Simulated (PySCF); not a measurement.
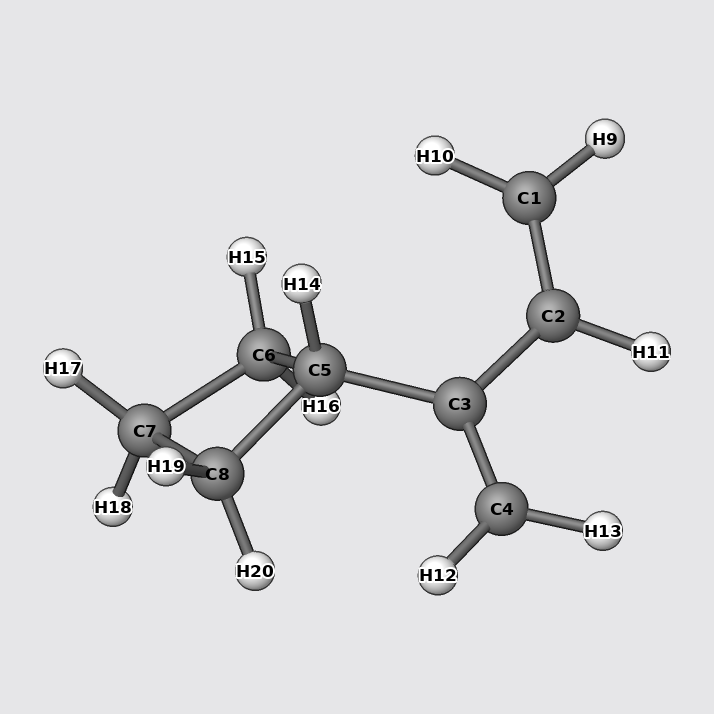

The questions are on isotropic NMR shieldings of the C atoms. The geometry was computed by an optimisation with GFN2-xTB. No frequency run is at hand to confirm it as a minimum. Method: GIAO PBE0/pcSseg-1 NMR shielding, non-relativistic, gas phase (PySCF 2.14.0).

> Which C atom is the most shielded (lowest chemical shift)?

C7 (169.0 ppm).

> Which C atom is the least shielded (highest chemical shift)?

C3 (26.7 ppm).

> How wide is the range of C shifts?

142.3 ppm.

List the isotropic NMR shieldings of the C atoms.

```json
{"atom": "C1", "σ (ppm)": "66.0"}
{"atom": "C2", "σ (ppm)": "40.9"}
{"atom": "C3", "σ (ppm)": "26.7"}
{"atom": "C4", "σ (ppm)": "65.8"}
{"atom": "C5", "σ (ppm)": "149.9"}
{"atom": "C6", "σ (ppm)": "155.7"}
{"atom": "C7", "σ (ppm)": "169.0"}
{"atom": "C8", "σ (ppm)": "161.0"}
```

Run time: the PBE0/pcSseg-1 NMR shielding run behind this (20 atoms in its input) needed 32 s (wall time) on one thread of Arm Neoverse V2, with a peak memory of 0.87 GiB. The host was shared with other jobs, which can slow a run.
